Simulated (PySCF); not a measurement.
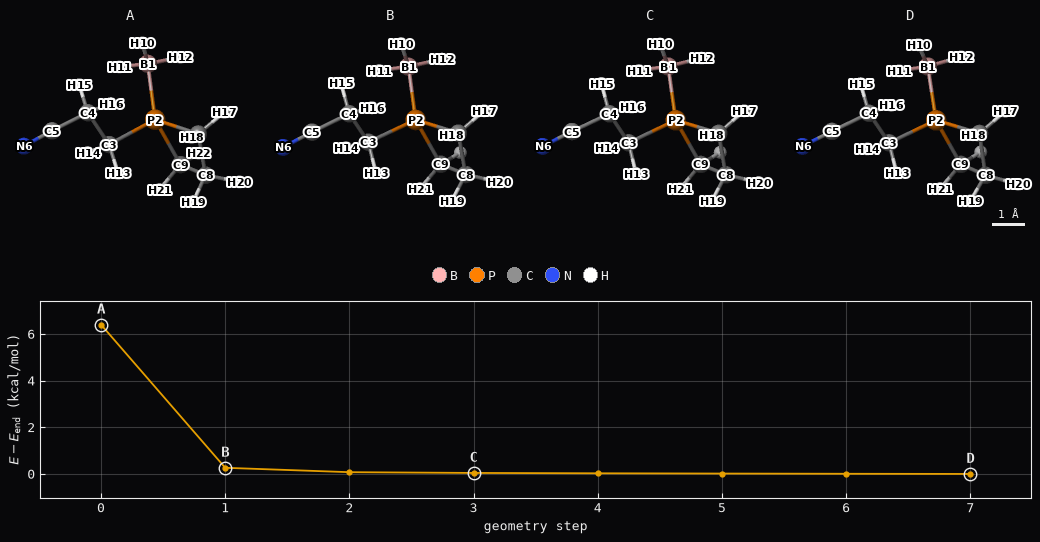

Frames of a relaxation of C$_{6}$H$_{13}$BNP, marked on the history of the run. A ball-and-stick model, seen at a tilt.

The start comes from GFN2-xTB. Its atoms were then displaced at random by about 0.01 Å.

Computed with PySCF, PBE0-D3(BJ)/def2-SVP geometry optimisation, gas phase. 

> Describe the path.

The energy falls by 6.40 kcal/mol in 7 geometry steps. The largest move after the best rigid fit is that of an H atom, 0.14 Å. Largest moves by element: H 0.14 Å, B 0.09 Å, C 0.05 Å, N 0.05 Å, P 0.04 Å. Some distances before and after: C–C 1.581 → 1.530 Å, B–H 1.175 → 1.225 Å, B–P 1.946 → 1.897 Å, C–C 1.415 → 1.458 Å. Among the angles between lasting bonds that change: H–B–H 116.3° → 113.1°, B–P–C 117.1° → 113.9°, C–C–H 107.3° → 110.2°. Cost: 80 s on 1 thread of AMD EPYC 9R45, on a shared host. From step 0 to 1: an H atom moves most (0.21 Å), energy −6.14 kcal/mol. From step 1 to 3: N and H atoms move most (0.04 Å), energy −0.22 kcal/mol. From step 3 to 7: H atoms move most (0.07 Å), energy −0.04 kcal/mol.
